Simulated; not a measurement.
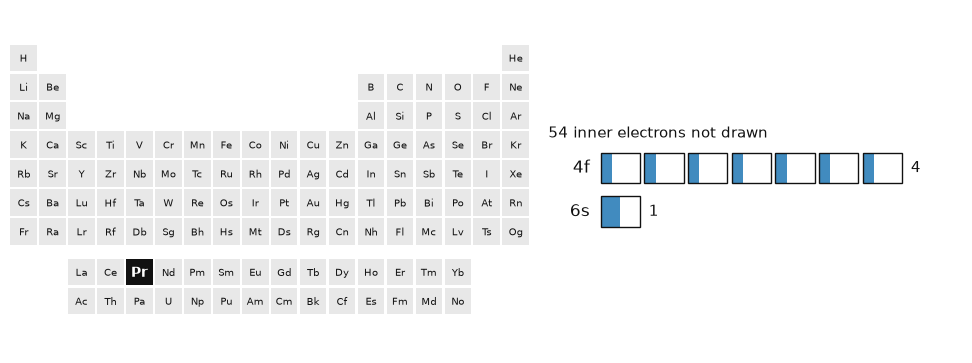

Fig. 1: Left, the place of praseodymium in the periodic table; right, the outer shells as the input fills them: a box for each of the 2l + 1 orbitals, shaded by the share of the shell that is filled, with the electron count at the right.

# Atomic calculation for Pr

- system: Pr, configuration [Xe] 4f4 6s1.
- method: scalar-relativistic Kohn-Sham, PBEsol, spin-unpolarised, spherical densities, point nucleus (a radial solver)

### The input
```
Z 59
configuration [Xe] 4f4 6s1
relativity scalar-relativistic
functional pbe_sol,pbe_sol
spin unpolarised
nucleus point
c 137.035999084
```

Energies in input and log are in hartree, lengths in bohr.

### Log
```
1s      1   2.0000       -1536.02399420
2s      1   2.0000        -247.06540566
2p      1   6.0000        -221.08737927
3s      1   2.0000         -53.23318924
3p      1   6.0000         -45.00646638
3d      1  10.0000         -33.45291213
4s      1   2.0000         -10.51829903
4p      1   6.0000          -7.83230074
4d      1  10.0000          -3.99337891
4f      1   4.0000          -0.00759245
5s      1   2.0000          -1.41348729
5p      1   6.0000          -0.77912907
6s      1   1.0000          -0.15034687
Etot -9233.77117226946
Ekin 9806.739873088143
Encl -22409.554147821684
Eh 3581.4551435941976
Exc -212.41204113011779
err 0.00021868374967257267
it 170
```

### Outcome

```tsv
quantity	value
outcome	not converged
total energy	−9233.7712 hartree
kinetic energy	9806.7399 hartree
electron–nucleus energy	−22409.5541 hartree
Hartree energy	3581.4551 hartree
exchange–correlation energy	−212.412041 hartree
SCF iterations	170
hardware	1 CPU thread, shared host
wall time	1.4 s
```

### What went wrong

The run did not meet its convergence test in 170 iterations, so its last values are not results.
